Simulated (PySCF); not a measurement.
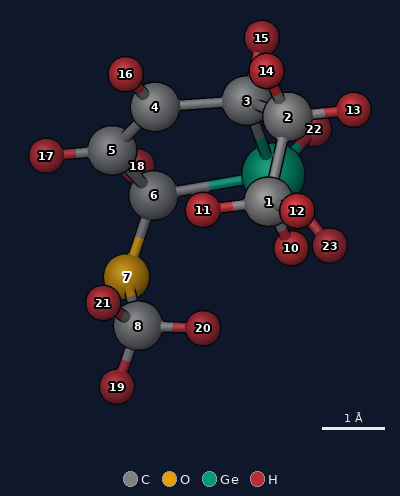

**Figure 1.** The input geometry (ball-and-stick view, seen at a tilt; atoms are numbered from 1 in the order of the input). Sticks mark near contacts. Bond lengths as drawn: C–C 1.32 to 1.53 Å, C–Ge 2.00 to 2.02 Å, C–H 1.08 to 1.10 Å, C–O 1.40 to 1.41 Å and Ge–H 1.51 Å.

# NMR shielding calculation of C$_{7}$H$_{14}$GeO

- system: C$_{7}$H$_{14}$GeO, SMILES CC[C@@H]1C=C[C@H](OC)[GeH2]1
- method: GIAO PBE0/6-31G* NMR shielding, non-relativistic, gas phase (PySCF 2.14.0)

The geometry comes from this level: GFN2-xTB. Figures and captions count atoms from 1; the log counts them from 0 in places.

Input:
```
{"job": {"xc": "PBE0", "basis": "6-31G*", "kind": "nmr", "pop": false}, "charge": 0, "multiplicity": 1}
C     -1.773887     1.329726    -0.381580
C     -2.274031    -0.089082    -0.152818
C     -1.143376    -1.052042     0.213328
C     -0.441969    -0.632708     1.472452
C      0.877582    -0.565675     1.543984
C      1.734047    -0.909348     0.356767
O      2.755732     0.028691     0.097440
C      2.285385     1.325776    -0.148319
Ge     0.365798    -1.284557    -1.084634
H     -1.068901     1.351331    -1.212243
H     -1.271192     1.704414     0.507487
H     -2.601914     1.994732    -0.616967
H     -2.770770    -0.450024    -1.056941
H     -3.013712    -0.084858     0.653913
H     -1.592754    -2.036845     0.387825
H     -1.064988    -0.388112     2.323318
H      1.393075    -0.257290     2.443150
H      2.279573    -1.836989     0.565447
H      3.159718     1.936704    -0.365656
H      1.606022     1.341056    -1.011715
H      1.757616     1.736921     0.719632
H      0.458747    -2.699602    -1.598723
H      0.339446    -0.435236    -2.332584
```

The first line tells a small driver script what to run in PySCF; the rest is the geometry in Å.

Run as:
```bash
OMP_NUM_THREADS=1 python <driver script> task.json out
```

Output:
```
coarse grid: 83464 points
cycle   1  E = -2426.2794335093  dE =  4.808e-01  |g| = 7.093e-01  |ddm| = 4.325e+00
cycle   2  E = -2426.2105940057  dE =  6.884e-02  |g| = 9.367e-01  |ddm| = 1.528e+00
cycle   3  E = -2426.3770012124  dE = -1.664e-01  |g| = 1.064e-01  |ddm| = 9.701e-01
cycle   4  E = -2426.3789885812  dE = -1.987e-03  |g| = 3.815e-02  |ddm| = 1.178e-01
cycle   5  E = -2426.3792760748  dE = -2.875e-04  |g| = 8.822e-03  |ddm| = 4.378e-02
cycle   6  E = -2426.3792938227  dE = -1.775e-05  |g| = 2.836e-03  |ddm| = 1.218e-02
cycle   7  E = -2426.3792957123  dE = -1.890e-06  |g| = 6.989e-04  |ddm| = 3.038e-03
final grid: 177912 points
cycle   8  E = -2426.3793566181  dE =  1.008e-07  |g| = 1.135e-03  |ddm| = 2.944e-03
cycle   9  E = -2426.3793558193  dE =  7.989e-07  |g| = 2.076e-03  |ddm| = 3.147e-03
cycle  10  E = -2426.3793569584  dE = -1.139e-06  |g| = 9.649e-05  |ddm| = 2.025e-03
cycle  11  E = -2426.3793569609  dE = -2.454e-09  |g| = 1.406e-05  |ddm| = 1.301e-04
cycle  12  E = -2426.3793569609  dE = -2.910e-11  |g| = 4.013e-06  |ddm| = 1.621e-05
```

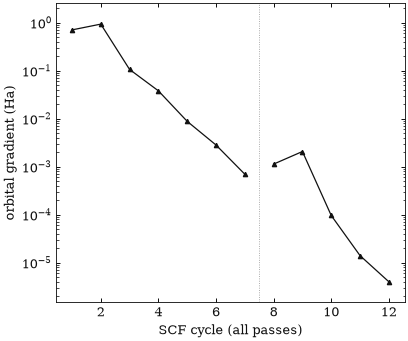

**Figure 2.** Convergence of the self-consistent field: orbital gradient against the SCF cycle. The dotted line marks the change from a coarse to the final integration grid. The first 7 cycles use a coarse grid, the final grid takes over at cycle 8, and the field converges after 12 cycles in all.

```
converged SCF energy = -2426.3793569609

GIAO shielding tensors (ppm)
atom      isotropic    diamagn.    paramagn.     s11        s22        s33       span
  0 C      182.148     249.889     -67.742    173.572    181.519    191.352     17.779
  1 C      169.504     242.220     -72.715    160.490    167.191    180.832     20.342
  2 C      159.853     241.625     -81.772    146.557    158.897    174.104     27.547
  3 C       61.738     256.098    -194.360    -31.604     69.512    147.306    178.910
  4 C       65.402     256.588    -191.186    -24.273     75.858    144.621    168.894
  5 C      117.313     241.081    -123.768     78.767    117.163    156.011     77.244
  6 O      308.744     386.565     -77.821    256.459    311.299    358.474    102.015
  7 C      142.313     249.079    -106.766    117.471    125.375    184.093     66.622
  8 Ge    1663.937    2761.430   -1097.493   1557.702   1648.902   1785.206    227.504
  9 H       31.370      32.345      -0.975     26.256     32.476     35.378      9.122
 10 H       31.397      31.983      -0.586     27.112     31.513     35.565      8.453
 11 H       31.437      30.407       1.030     26.683     28.572     39.056     12.372
 12 H       30.593      29.646       0.947     26.291     28.817     36.673     10.381
 13 H       30.480      29.872       0.608     25.479     28.799     37.162     11.683
 14 H       29.805      29.265       0.540     24.814     27.942     36.658     11.844
 15 H       26.381      30.636      -4.256     23.741     26.899     28.502      4.762
 16 H       26.257      30.058      -3.801     24.016     26.791     27.964      3.948
 17 H       27.012      28.351      -1.340     22.937     26.891     31.207      8.270
 18 H       28.908      29.884      -0.976     24.629     27.001     35.094     10.465
 19 H       29.281      31.808      -2.527     25.207     29.643     32.992      7.785
 20 H       29.005      31.226      -2.221     25.530     27.663     33.824      8.294
 21 H       28.303      29.890      -1.586     21.249     22.513     41.148     19.899
 22 H       27.527      31.017      -3.491     21.956     22.460     38.164     16.208
```

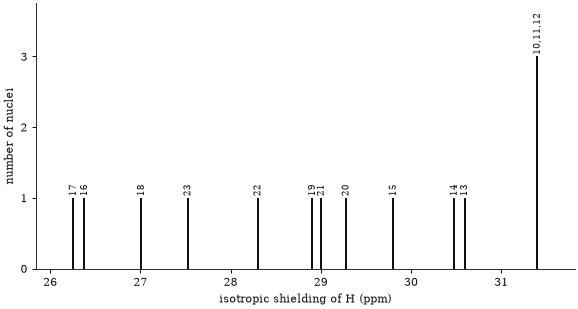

**Figure 3.** Isotropic shieldings of the hydrogen nuclei in this fixed geometry, labelled by atom number; shielding grows to the right, so chemical shift grows to the left. The least shielded is H17 (26.3 ppm), the most shielded H12 (31.4 ppm).

Results in brief:

```tsv
quantity	value
outcome	converged
total energy	−2426.379357 hartree
HOMO	−6.49 eV
LUMO	0.61 eV
dipole moment	1.62 D
isotropic shielding, C	61.7 to 182.1 ppm
isotropic shielding, O	308.7 ppm
isotropic shielding, Ge	1663.9 ppm
isotropic shielding, H	26.3 to 31.4 ppm
hardware	1 CPU thread, shared host
wall time	29 s
peak memory	0.9 GiB
```

Notes:

Spin–orbit coupling is left out, which matters for the heavy atoms.

Hardware: one thread of AMD EPYC 7B13. The machine was shared with other jobs.
